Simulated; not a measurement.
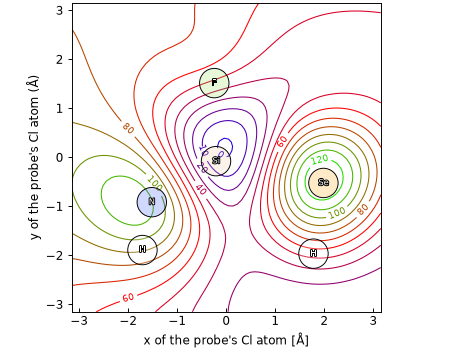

Energy landscape of FH₂NSeSi (SMILES N=[Si](F)[SeH]) with the probe Cl-. The probe is moved over a plane parallel to the molecule's main plane, 2.70 Å above it. Coordinates scanned: (1) x of the probe's Cl atom; (2) y of the probe's Cl atom. Nothing is relaxed (molecule and probe rigid). The scan uses a 15 × 15 grid. Energies are in kJ/mol, from the lowest grid point. These are results of an electronic-structure code, RHF/def2-SVPD, not measurements.

Drawn: contour lines labelled in kJ/mol, labelled circles for the molecule's atoms, projected on the plane. Between grid points the surface is interpolated. 

Where are the wells?

The lowest grid point is at x of the probe's Cl atom = 0.00 Å, y of the probe's Cl atom = 0.00 Å [nearest 1 Si at 2.71 Å]. The energy also falls towards the edge at x of the probe's Cl atom = 1.80 Å, y of the probe's Cl atom = −3.15 Å [nearest 1 H at 2.95 Å] (22 kJ/mol above the lowest), where a further well may lie outside the range. The highest grid point, x of the probe's Cl atom = 1.80 Å, y of the probe's Cl atom = −0.45 Å [nearest 1 Se at 2.71 Å], lies 128 kJ/mol above the lowest. Fitted over the points near the minimum, the curvatures are about 0.79 and 1.3 eV/Å² along the soft and the stiff direction.

Each point was launched as `dft run input.yaml --threads 1 --pin off --max-ram 2560MiB --backend cpu --events-out ev --progress --plain --runs-dir out`. Time for the 225 points that were run: 44 min on 1 thread of Arm Neoverse N1, on a shared host.
